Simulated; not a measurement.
Single-point calculation, with input and output: ScSi4O

System: ScSi4O (6 atoms in the cell).
Method: DFT PBE, scalar-relativistic, plane waves, PAW, spin-polarised.

The structure was made by a generator, so it may or may not be a known phase.

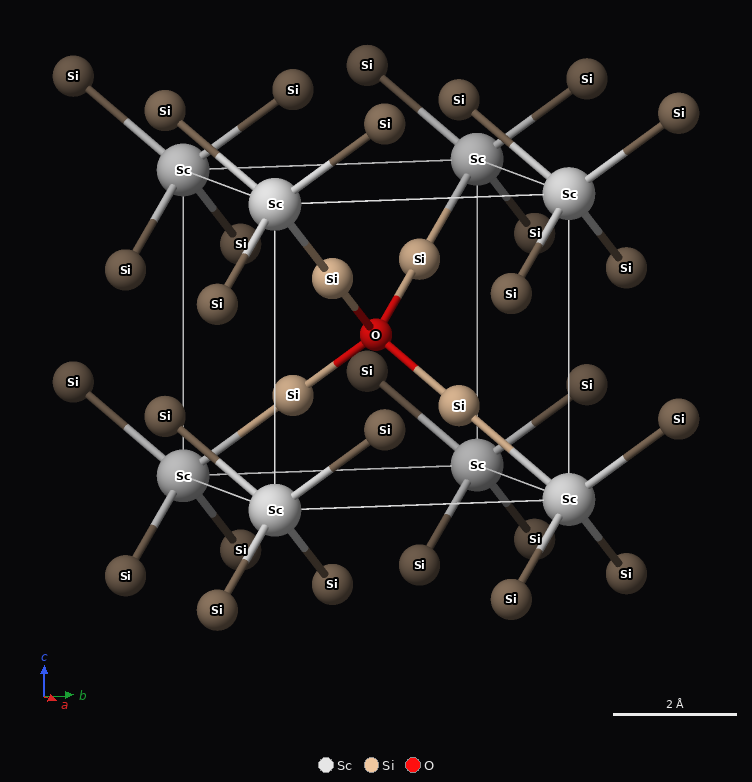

Fig. 1: The input geometry (ball-and-stick view of the cell of the calculation, seen slightly off an axis; neighbours outside the cell are drawn fainter). An atom can appear more than once, as a periodic image. Near neighbours in the periodic cell (some may lie outside the picture): Sc has 4 Si at 2.48 Å; Si has 1 O at 1.88 Å and 1 Sc at 2.48 Å; O has 4 Si at 1.88 Å.

Input file
```yaml
crystal:
  lattice:
    - [5.0388277485, 0.0, 0.0]
    - [0.0, 5.0388277485, 0.0]
    - [0.0, 0.0, 5.0388277485]
  atoms:
    - { symbol: Sc, position: [0.0, 0.0, 0.0] }
    - { symbol: Si, position: [0.284729792, 0.284729792, 0.284729792] }
    - { symbol: Si, position: [0.284729792, 0.715270208, 0.715270208] }
    - { symbol: Si, position: [0.715270208, 0.715270208, 0.284729792] }
    - { symbol: Si, position: [0.715270208, 0.284729792, 0.715270208] }
    - { symbol: O, position: [0.5, 0.5, 0.5], spin: 1.0 }
basis:
  ecutwfc: 420
kpoints:
  mp_grid: { grid: [4, 4, 4] }
hamiltonian:
  xc: pbe
scf:
  occupations: { method: gaussian, width: 0.1 }
  lower_state_search: "off"
output:
  forces: true
  stress: true
  eigenvalues: true
  populations: true
magnetization:
  spin_polarized: true
```

Run as:
```bash
dft run input.yaml --threads 1 --pin off --max-ram 2560MiB --backend cpu --events-out ev --progress --plain --runs-dir out
```

The program's output
```
Engine: dft, x86_64-unknown-linux-gnu
Pseudopotentials: kind: paw
Pseudopotential: Sc, paw, valence charge 11, recommended cutoff 420 eV (normal), Sc.paw
Pseudopotential: Si, paw, valence charge 4, recommended cutoff 420 eV (normal), Si.paw
Pseudopotential: O, paw, valence charge 6, recommended cutoff 420 eV (normal), O.paw
Functional definition: PBE
  parameter kappa = 0.804
  parameter beta = 0.06672455060314922
  exchange = pbe_x(kappa = kappa, mu = beta*pi^2/3)
  correlation = pbe_c(beta = beta)
Crystal: 6 atoms, lattice volume = 127.935 Å³
Basis set: ecut = 420 eV, 2517 PW (Γ), exchange–correlation on 72×72×72 points (8 copies of the dense FFT grid, shifted against one another)
Bands: 23, of which v1, the nominal top of the filled ones, is band 17 counted from 1 (16 counted from 0)
Symmetry: 24 space group operations
Space group: P-43m (ITA 215), of the structure as read, at distance tolerance 5.0e-5 Å
Magnetic group: BNS 215.70 (UNI 1572), of the structure as read, at distance tolerance 5.0e-5 Å
k-points: 10 of 64 (time reversal used)
Non-local potential: Sc, projectors of the file, l = 0: 3, l = 1: 2, l = 2: 3, l = 3: 1
Non-local potential: Si, projectors of the file, l = 0: 2, l = 1: 2, l = 2: 2
Non-local potential: O, projectors of the file, l = 0: 2, l = 1: 2, l = 2: 1
PAW form: soft (Blöchl's): semilocal exchange-correlation on the pseudo side does not see the compensation charge
PAW one-centre angular grid: Sc, 590 points (default); XC on 64 Gauss nodes
PAW one-centre angular grid: Si, 110 points (default); XC on 64 Gauss nodes
PAW one-centre angular grid: O, 110 points (default); XC on 64 Gauss nodes
Initial density: superposition of atomic densities (chi_scale 0.1, normalization cell, long waves kept (reshape's long-wave potential 0.11 eV rms))
Starting moments: Σ|m| = 1 μB on 1 of 6 sites
Initial wavefunctions: pseudopotential atomic-orbital guess
Functional: x = pbe(κ = 0.804, μ = 0.2195149727645171), c = pbe(β = 0.06672455060314922)
SCF iter   1: F=—  HF=-5259.035107 eV  |F-HF|=—  |Δ(HF+E_count)|=         —  Δρ=1.38e-1 (↑1.38e-1 ↓1.21e-1)  dr2=2.27e2  dr2_m=4.71e-1  M=0.167 μB ∫|m|=0.384 μB  β_m=0.30  ethr=3.10e-3  ⟨swp⟩=5.8  Hψ=2358  notcnv=0
preconditioner: auto → Kerker (q_TF=auto, 2.177 Å⁻¹)  [metal: Δε(μ)=0.039 eV  Ē_g=5.450 eV  σ=0.100 eV  W_gap=0.22  n_scr=26 (ndim 8)  ℏωp=15.7 eV  f_vac=0.000  D(μ)=6.09/eV (n_scr^D=56)]
spin=Collinear: Kerker preconditioning applied to the charge; magnetization (m = ρ↑ − ρ↓) channel mixes plain (no charge-response kernel on spin).
SCF iter   2: F=—  HF=-5243.097055 eV  |F-HF|=—  |Δ(HF+E_count)|=    1.59e1  Δρ=3.86e-2 (↑3.86e-2 ↓3.76e-2)  dr2=8.80e0  dr2_m=3.19e-1  M=0.157 μB ∫|m|=0.224 μB  β_m=0.30  ethr=3.10e-3  ⟨swp⟩=5.3  Hψ=1319  notcnv=0  defer=35
SCF iter   3: F=—  HF=-5241.725157 eV  |F-HF|=—  |Δ(HF+E_count)|=    1.37e0  Δρ=2.64e-2 (↑2.62e-2 ↓2.64e-2)  dr2=4.87e0  dr2_m=1.92e-1  M=0.124 μB ∫|m|=0.177 μB  β_m=0.30  ethr=3.10e-3  ⟨swp⟩=4.2  Hψ=1144  notcnv=0  defer=25
SCF iter   4: F=—  HF=-5240.437180 eV  |F-HF|=—  |Δ(HF+E_count)|=    1.29e0  Δρ=1.96e-2 (↑1.96e-2 ↓1.93e-2)  dr2=2.45e0  dr2_m=1.21e-1  M=0.063 μB ∫|m|=0.125 μB  β_m=0.30  ethr=3.10e-3  ⟨swp⟩=5.5  Hψ=1388  notcnv=0  defer=27
SCF iter   5: F=—  HF=-5240.129252 eV  |F-HF|=—  |Δ(HF+E_count)|=   3.08e-1  Δρ=1.04e-2 (↑7.14e-3 ↓1.04e-2)  dr2=1.59e-1  dr2_m=7.01e-2  M=0.065 μB ∫|m|=0.099 μB  β_m=0.30  ethr=3.10e-3  ⟨swp⟩=5.5  Hψ=1364  notcnv=0  defer=24
SCF iter   6: F=—  HF=-5240.149533 eV  |F-HF|=—  |Δ(HF+E_count)|=   2.03e-2  Δρ=7.51e-3 (↑7.06e-3 ↓7.51e-3)  dr2=1.67e-1  dr2_m=4.16e-2  M=0.050 μB ∫|m|=0.078 μB  β_m=0.30  ethr=4.82e-4  ⟨swp⟩=3.8  Hψ=893  notcnv=0  defer=18
Mixer restart at iter 6: flushing history
spin-set hold released at iteration 6 (site moments contracting): the magnetisation degrees of freedom join the quasi-Newton model from the next iteration; the mixer history was flushed
SCF iter   7: F=—  HF=-5240.132109 eV  |F-HF|=—  |Δ(HF+E_count)|=   1.74e-2  Δρ=4.97e-3 (↑4.94e-3 ↓4.97e-3)  dr2=3.61e-2  dr2_m=2.44e-2  M=0.041 μB ∫|m|=0.064 μB  β_m=0.48  ethr=4.82e-4  ⟨swp⟩=2.7  Hψ=618  notcnv=0  defer=19
SCF iter   8: F=—  HF=-5240.134990 eV  |F-HF|=—  |Δ(HF+E_count)|=   2.88e-3  Δρ=2.37e-3 (↑2.04e-3 ↓2.37e-3)  dr2=5.89e-3  dr2_m=5.03e-3  M=0.022 μB ∫|m|=0.034 μB  β_m=0.74  ethr=1.09e-4  ⟨swp⟩=2.6  Hψ=783  notcnv=0  defer=18
SCF iter   9: F=—  HF=-5240.136559 eV  |F-HF|=—  |Δ(HF+E_count)|=   1.57e-3  Δρ=4.30e-4 (↑4.30e-4 ↓4.11e-4)  dr2=9.56e-4  dr2_m=1.06e-5  M=0.004 μB ∫|m|=0.005 μB  β_m=0.67  ethr=1.79e-5  ⟨swp⟩=2.4  Hψ=737  notcnv=0  defer=18
SCF iter  10: F=—  HF=-5240.136398 eV  |F-HF|=—  |Δ(HF+E_count)|=   1.61e-4  Δρ=1.74e-4 (↑1.74e-4 ↓1.38e-4)  dr2=9.18e-5  dr2_m=1.06e-5  M=0.002 μB ∫|m|=0.003 μB  β_m=0.81  ethr=2.90e-6  ⟨swp⟩=2.0  Hψ=681  notcnv=0  defer=18
SCF iter  11: F=—  HF=-5240.136390 eV  |F-HF|=—  |Δ(HF+E_count)|=   8.20e-6  Δρ=4.84e-5 (↑3.88e-5 ↓4.84e-5)  dr2=1.91e-5  dr2_m=5.41e-7  M=0.001 μB ∫|m|=0.001 μB  β_m=0.91  ethr=2.78e-7  ⟨swp⟩=2.2  Hψ=713  notcnv=0  defer=18
SCF iter  12: F=—  HF=-5240.136391 eV  |F-HF|=—  |Δ(HF+E_count)|=   7.34e-7  Δρ=1.24e-5 (↑9.09e-6 ↓1.24e-5)  dr2=8.64e-7  dr2_m=5.38e-8  M=0.000 μB ∫|m|=0.000 μB  β_m=0.95  ethr=5.79e-8  ⟨swp⟩=2.5  Hψ=616  notcnv=0  defer=18
iter 13 did not close the SCF: its close was put off for a magnetic moment that had not settled (scf_convergence_deferred on its scf_iter line)
SCF iter  13: F=-5240.136391 eV  HF=-5240.136391 eV  |F-HF|=2.01e-8  |Δ(HF+E_count)|=   8.13e-8  Δρ=2.04e-6 (↑2.04e-6 ↓1.66e-6)  dr2=3.55e-8  dr2_m=3.27e-10  M=0.000 μB ∫|m|=0.000 μB  β_m=0.98  ethr=3.03e-10  ⟨swp⟩=9.6  Hψ=2842  notcnv=0
iter 14 did not close the SCF: its close was put off for a magnetic moment that had not settled (scf_convergence_deferred on its scf_iter line)
SCF iter  14: F=-5240.136391 eV  HF=-5240.136391 eV  |F-HF|=1.86e-10  |Δ(HF+E_count)|=  3.62e-10  Δρ=4.71e-7 (↑3.64e-7 ↓4.71e-7)  dr2=9.96e-10  dr2_m=5.91e-11  M=0.000 μB ∫|m|=0.000 μB  β_m=0.99  ethr=1.08e-10  ⟨swp⟩=2.0  Hψ=1307  notcnv=0
SCF iter  15: F=-5240.136391 eV  HF=-5240.136391 eV  |F-HF|=0.00e0  |Δ(HF+E_count)|=  3.60e-10  Δρ=7.42e-8 (↑7.42e-8 ↓5.40e-8)  dr2=1.80e-11  dr2_m=2.02e-12  M=0.000 μB ∫|m|=0.000 μB  ethr=3.02e-12  ⟨swp⟩=1.0  Hψ=1165  notcnv=0
WARN: the starting moments were not kept: the SCF closed with an absolute magnetisation of 4.0e-6 μB, where they sum to 1 μB in size (1 site). That is at most 0.1 of that sum. Measured as dr2_m measures the in/out step, that magnetisation stands 1.0e-12 eV from none, at or under the dr2_threshold of 1.0e-7 eV: it is no larger than a step whose dr2_m would equal this threshold. The system may hold no moment; this SCF shows only that its start led to no more than that. To try another start: raise the starting moments (crystal.atoms[].spin, magnetization.per_species, magnetization.initial_magnetization, or on a non-collinear deck that types none of these the spinor_matrix: blocks that start its atoms; where the total moment is fixed, keep their sum and leave initial_magnetization as it is; typed ones take the place of any that the run laid by itself, positive ones on a crystal's lanthanoids without a Hubbard term where scf.initial_density.shell_occupations: [] is typed) or, if the notice of its spin-set hold's release reads "site moments contracting" or "site moments show no strong build", lengthen the hold (scf.mixing.spin_hold: { on: { confirm: 4 } }). Each may lead to a state that holds a moment. A second SCF, from the converged charge density, with the starting moments and any scf.initial_density.shell_occupations laid on it anew, would have followed, and was not run: the deck does not ask for one (magnetization.retry_lost_moments is false, the default). To let it run, set magnetization.retry_lost_moments: true and run the deck again, where that key's refused combinations let it; where memory then withholds it, that run's warning says so.
SCF 1 converged in 15 iterations: F = -5240.136391 eV  dr2 = 1.80e-11
  greatest PAW one-centre occupation: 0.998 electrons in one spin orbital (limit 2), on the Sc atom at site 0 (counted from 0), in its partial waves of l = 0
```

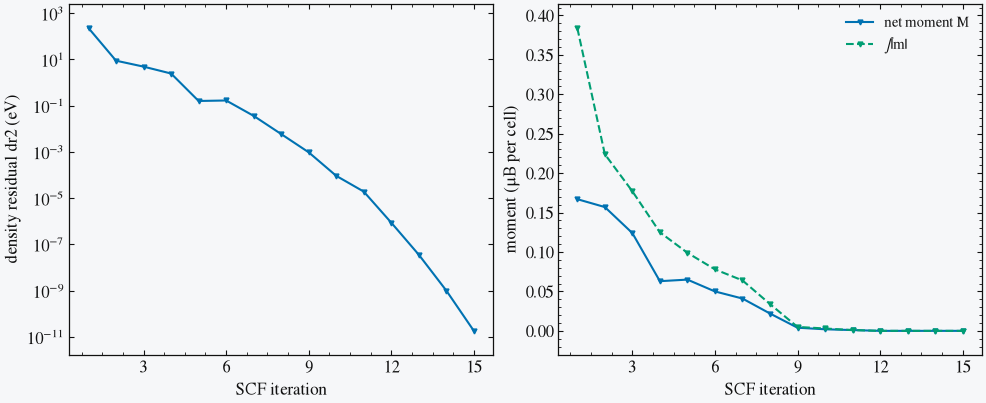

Fig. 2: Convergence of the self-consistent field: density residual dr2 and magnetic moment against the SCF iteration. The residual falls almost steadily, with no more than small rises. The net moment goes from 0.2 to 0.0 μB per cell, and ∫|m| falls to zero.

```
SCF converged after 15 iterations
Magnetization: 0.0000 μB (16.5000 up, 16.5000 down)
Absolute magnetization: 0.0000 μB (∫|ρ↑−ρ↓|, with the PAW one-centre terms)
Spin contamination: 0.0000 ħ² per cell (⟨S²⟩ above its minimum at these occupations)
Per-site moments (μB) at R_I (Å): [(4.68462049546941e-7, 1.0250546106816563), (5.851566472993538e-8, 0.7749934339600093), (5.851566472258954e-8, 0.7749934339600092), (5.851566475628355e-8, 0.7749934339600092), (5.8515664701831964e-8, 0.7749934339600092), (3.849499029279285e-7, 0.7749934339600092)]
Free energy (F): -5240.136391 eV
Harris-Foulkes:  -5240.136391 eV  (|F-HF|=0.00e0)
Internal energy: -5240.117918 eV  (E = F + TS)
E sigma→0 (E₀):  -5240.127154 eV
Entropy (-TS):   -0.018472 eV (-3.079 meV/atom)
Fermi energy:    6.327724 eV
--- Per-component energies (eV) ---
  E_band       = -230.121486
  E_kinetic    = 588.275320
  E_local      = -1780.775263  (includes V_loc(G=0)·N_el)
  E_nonlocal   = 235.720643
  E_hartree    = 644.712211
  E_xc         = -393.853063
  E_vxc        = -403.257690  (∫ρ·V_xc dr)
  E_paw        = -3161.770423  (= ΣΔE_a)
  E_vpaw       = -159.511379  (= ΣTr[D̂ρ^β])
  E_aug_tail   = 0.002451  (compensation charges beyond the density's cutoff)
  E_ewald      = -1372.429794
  E_smearing   = -0.018472  (= −TS)
  E_closure    = 0.000000  (closes the sum)
  Σ components = -5240.136391   (vs F -5240.136391, Δ=0.00e0)
--- Forces (eV/Å), atoms counted from 1 ---
  atom   1  Sc     0.00000000    -0.00000000     0.00000000
  atom   2  Si     0.00059918     0.00059918     0.00059918
  atom   3  Si     0.00059918    -0.00059918    -0.00059918
  atom   4  Si    -0.00059918    -0.00059918     0.00059918
  atom   5  Si    -0.00059918     0.00059918    -0.00059918
  atom   6  O      0.00000000    -0.00000000     0.00000000
  max |Σ_I F_I| component: 1.91e-16 eV/Å
--- Stress (GPa, compression-positive) ---
        0.065961       0.000000       0.000000
        0.000000       0.065961       0.000000
        0.000000       0.000000       0.065961
  P = ⅓ Tr σ = 0.0660 GPa (0.660 kbar)
--- Band table (eV; the first three rows and the last of 20) ---
  k-point 0 ↑: bands = ["-43.1617", "-21.8812", "-21.8812", "-21.8812", "-17.1985", "-4.0505", "-4.0505", "-4.0505", "-2.4512", "1.7814", "1.7814", "1.7814", "2.8543", "2.8543", "6.1110", "7.2094", "7.2094", "7.2094", "7.3711", "7.3711", "7.3711", "7.9281", "7.9281"]
  k-point 1 ↑: bands = ["-43.1617", "-21.8823", "-21.8811", "-21.8811", "-17.1957", "-4.2955", "-4.0332", "-4.0332", "-1.9304", "0.8850", "1.7113", "1.7113", "3.1674", "3.7859", "5.7224", "5.9589", "6.4470", "6.4470", "7.4722", "7.8995", "7.8995", "8.1628", "8.2852"]
  k-point 2 ↑: bands = ["-43.1617", "-21.8833", "-21.8810", "-21.8810", "-17.1929", "-4.4797", "-4.0157", "-4.0157", "-1.2094", "-0.0380", "1.6419", "1.6419", "3.8730", "4.4451", "5.3341", "5.4471", "6.0854", "6.0854", "6.4726", "8.0860", "8.3320", "8.3320", "8.4142"]
  k-point 9 ↓: bands = ["-43.1616", "-21.8828", "-21.8828", "-21.8828", "-17.1833", "-4.2899", "-4.2899", "-4.2899", "0.6444", "0.7023", "0.7023", "0.7023", "3.3652", "3.3652", "3.3652", "4.9436", "7.1457", "7.1457", "7.8777", "7.8777", "7.8777", "8.9085", "8.9085"]
--- Löwdin populations: 6 sites ---
  site symbol       q [e]    m [muB]
     0     Sc     10.5232     0.0000
     1     Si      3.8965     0.0000
     2     Si      3.8965     0.0000
     3     Si      3.8965     0.0000
     4     Si      3.8965     0.0000
     5      O      6.6237     0.0000
  spilling = 0.008094 (of n_electrons = 33.000000)
```

File populations.tsv
```
# site	symbol	l	j	q_up	q_dn
# orbitals = lowdin
# n_electrons = 33.000000
# spilling = 0.008094
0	Sc	0_3S	-	0.965434	0.965434
0	Sc	0_4S	-	0.264572	0.264572
0	Sc	1_3P	-	2.979442	2.979442
0	Sc	2_3D	-	1.052170	1.052170
1	Si	0_3S	-	0.791372	0.791372
1	Si	1_3P	-	1.156871	1.156870
2	Si	0_3S	-	0.791372	0.791372
2	Si	1_3P	-	1.156871	1.156870
3	Si	0_3S	-	0.791372	0.791372
3	Si	1_3P	-	1.156871	1.156870
4	Si	0_3S	-	0.791372	0.791372
4	Si	1_3P	-	1.156871	1.156870
5	O	0_2S	-	0.895775	0.895775
5	O	1_2P	-	2.416082	2.416082
```

Key numbers

| quantity | value |
| --- | --- |
| outcome | converged |
| space group (tolerance 0.01 Å) | P-43m (215) |
| electrons treated | 33 |
| free energy | −5240.1364 eV |
| Fermi energy | 6.328 eV |
| gap on the k-point mesh | none (metallic) |
| net moment of the cell | 0.00 μB |
| integrated absolute moment | 0.00 μB |
| pressure | 0.07 GPa |
| largest force (length of the vector) | 0.001 eV/Å |
| hardware | 1 thread of Intel Xeon @ 2.50GHz (Skylake/Cascade Lake), 189 GiB of memory available, shared host |
| wall time | 24 s |
| peak memory | 0.39 GiB |

Remarks

The program warns: some starting moments were not kept.
